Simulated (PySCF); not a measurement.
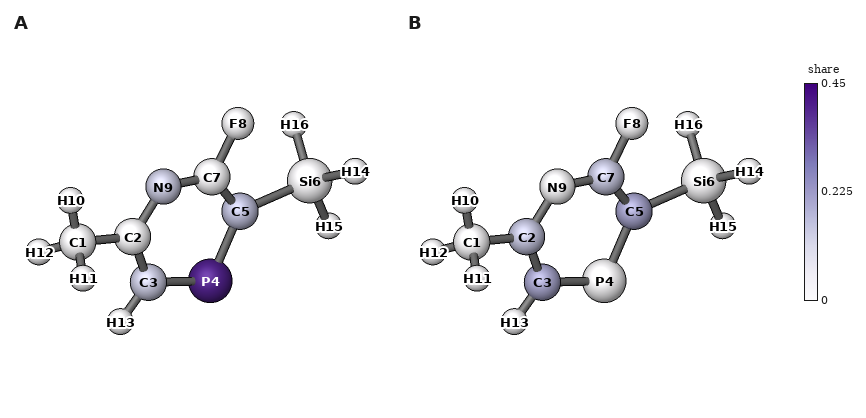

Each panel colours the atoms by their Löwdin share in one orbital (up to four of the largest shares; other atoms are shown as zero). The geometry was computed by an optimisation with GFN2-xTB. No frequency run is at hand to confirm it as a minimum. Computed with CAM-B3LYP/def2-SVPD (PySCF 2.14.0).

**The panels show the HOMO, LUMO, in some order. Which is which?**

A: LUMO, −1.21 eV; P4 0.40, C5 0.16, C3 0.14, N9 0.14
B: HOMO, −9.05 eV; C5 0.21, C3 0.20, C2 0.15, C7 0.14

The geometry is semi-empirical. Around P, Si such bond lengths and angles can be off by a tenth of an ångström or more and by several degrees, and values that hang on the shape move with them.

The TDDFT CAM-B3LYP/def2-SVPD run behind this (16 atoms in its input) took 2.8 min of wall time on one thread (processor not recorded).
